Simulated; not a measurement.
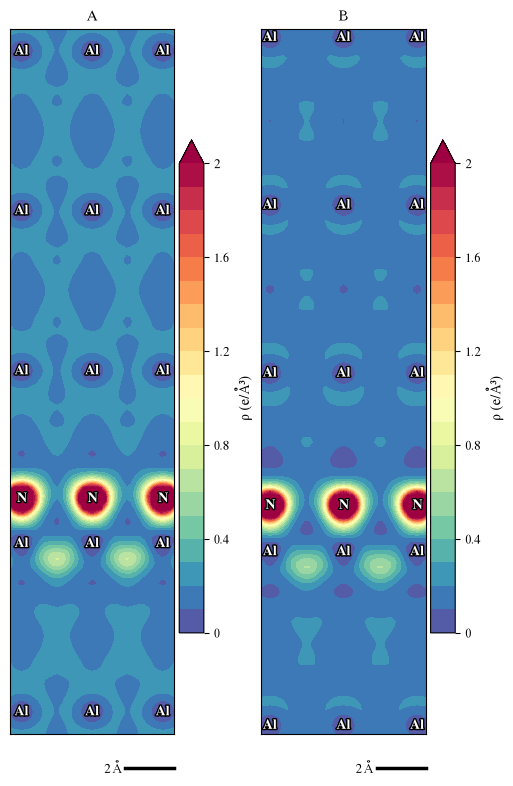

Al6N. The valence pseudo-density of two cells that differ in size, on the (100) plane of each (indices in the axes of the calculation cell), at one length scale and on one colour scale: B has 15.8 Å³ an atom and A 14.0.

The calculation used DFT PBE, scalar-relativistic, plane waves, PAW.

Question: What does the compression do to the bonding and the properties?

Answer: From the larger cell to the smaller, one Al–N contact goes from 1.90 to 1.84 Å, and the density at its midpoint from 0.66 to 0.73 e/Å³; the pressure goes from −2.4 to 10 GPa.

Run times: of two timed runs behind this (PBE fixed-volume relaxation), the shorter took 2.7 min of wall time and the longer 3.2 min, on one thread of Intel Xeon at 2.7 GHz. Shared hosts; development build.
